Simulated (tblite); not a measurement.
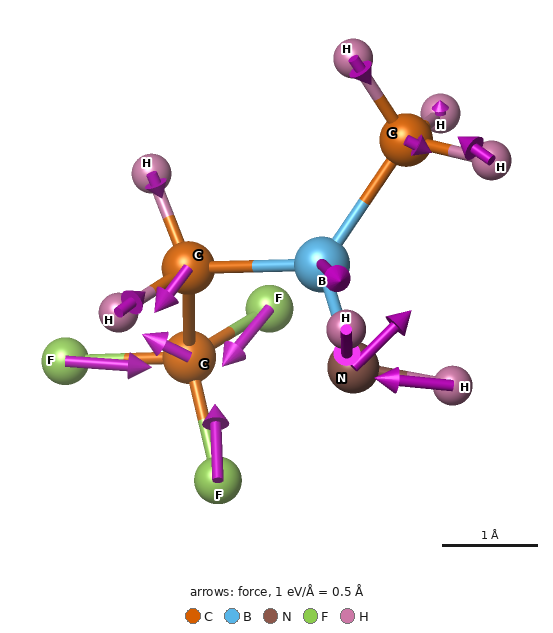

Starting geometry of C₃H₇BF₃N with the computed forces as purple arrows. The picture is a ball-and-stick view, seen from a free direction.

Level of theory: GFN2-xTB geometry optimisation, gas phase in tblite 0.8.0. 

### What follows when this structure is relaxed?

It isn't relaxed: the largest force vector, on the B atom, is 2.70 eV/Å. The final displacements follow the starting forces only in part (cosine between the two patterns 0.33). An H atom moves most after the best rigid fit: 2.33 Å. Largest moves by element: H 2.33 Å, F 1.38 Å, N 0.80 Å, C 0.48 Å, B 0.20 Å. Some distances before and after: B–N 1.547 → 1.376 Å, C–F 1.409 → 1.348 Å, H–N 1.065 → 1.007 Å, C–H 1.128 → 1.092 Å. Bond angles that change, for instance: B–N–H 105.0° → 122.7°, B–N–H 110.6° → 125.1°, H–N–H 103.7° → 112.1°. Among other motions, groups turn about B–C by about 70°. Over 169 geometry steps the energy falls by 1.769 eV.

Cost: the GFN2-xTB geometry optimisation behind this (15 atoms in its input) needed 0.76 s of wall time on one thread of Arm Neoverse V2, with a peak memory of 0.17 GiB. The host was shared, so the time is rough.
